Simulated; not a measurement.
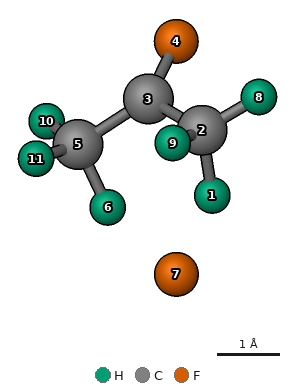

This is the input geometry for a constrained relaxation of C3H6F2. The picture is a ball-and-stick view, seen at a tilt.

The reaction that was planned forms C5–H6, H1–F7 and breaks H1–C2, H6–F7 (atoms numbered from 1 in input order).

Theory: RKS PBE0-D4/def2-SVP.

Input file:
```yaml
crystal:
  periodic: [false, false, false]
  atoms:
    - {symbol: H, position_ang: [-1.138400, -0.789900, -0.215500]}
    - {symbol: C, position_ang: [-0.123800, -1.034900, -0.705000]}
    - {symbol: C, position_ang: [0.536200, 0.220300, -0.546900]}
    - {symbol: F, position_ang: [0.774000, 0.949000, -1.628100]}
    - {symbol: C, position_ang: [0.554300, 0.866000, 0.725500]}
    - {symbol: H, position_ang: [-0.566200, 0.814200, 0.991500]}
    - {symbol: F, position_ang: [-1.968900, 0.009600, 0.920300]}
    - {symbol: H, position_ang: [-0.232700, -1.369400, -1.729900]}
    - {symbol: H, position_ang: [0.244900, -1.821900, -0.053300]}
    - {symbol: H, position_ang: [0.927800, 1.883100, 0.717700]}
    - {symbol: H, position_ang: [0.992700, 0.273800, 1.523700]}
basis:
  gaussian: {orbitals: def2-SVP}
hamiltonian: {xc: pbe0, dispersion: d4}
relax: {f_tol: 0.04, max_steps: 150, escape_saddle: false, constraints: [{distance: [4, 5]}, {distance: [0, 6]}, {distance: [0, 1]}, {distance: [5, 6]}]}
```

Run as
```bash
dft run in.yaml --threads 4 --pin off --events-out ev --progress --plain --max-ram 9574MiB
```

Question: Where does the constrained relaxation end?

Answer: The largest move after the best rigid fit is that of F4, 0.096 Å. By element the largest moves are F 0.096 Å, H 0.059 Å, C 0.039 Å. Near-neighbour distances that change, for instance: C3–F4 1.325 → 1.300 Å, C2–H8 1.084 → 1.094 Å, C2–H9 1.086 → 1.096 Å, C2–C3 1.427 → 1.419 Å. Among the angles between lasting bonds that change: C3–C5–H6 100.0° → 95.0°, H6–C5–H10 112.3° → 115.0°, C2–C3–C5 120.2° → 122.6°. Over 5 geometry steps the energy falls by 2.16 kcal/mol. The largest force component left free by the constraints goes from 1.1 to 0.012 eV/Å. The run took 6.5 s on 4 threads of Oxide Virtual Turin-like (shared host).

Step by step:

```
step  E − E(0), kcal/mol  largest force component, eV/Å
   0                0.00                         1.0752
   1               -1.84                         0.4402
   2               -2.09                         0.1005
   3               -2.14                         0.0678
   4               -2.15                         0.0416
   5               -2.16                         0.0115
```

The structure at the end:

```xyz
11

H    -1.1136   -0.7396   -0.2343
C    -0.1102   -1.0426   -0.7145
C     0.4990    0.2267   -0.5378
F     0.6839    0.9577   -1.5969
C     0.5721    0.8701    0.7248
H    -0.5602    0.8112    0.9328
F    -1.9575   -0.0058    0.9354
H    -0.1798   -1.3880   -1.7499
H     0.2265   -1.8038   -0.0012
H     0.9867    1.8820    0.7109
H     0.9531    0.2321    1.5307
```

After the run, drawn alike:

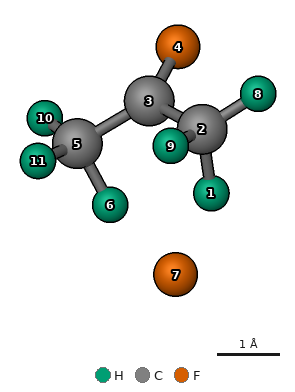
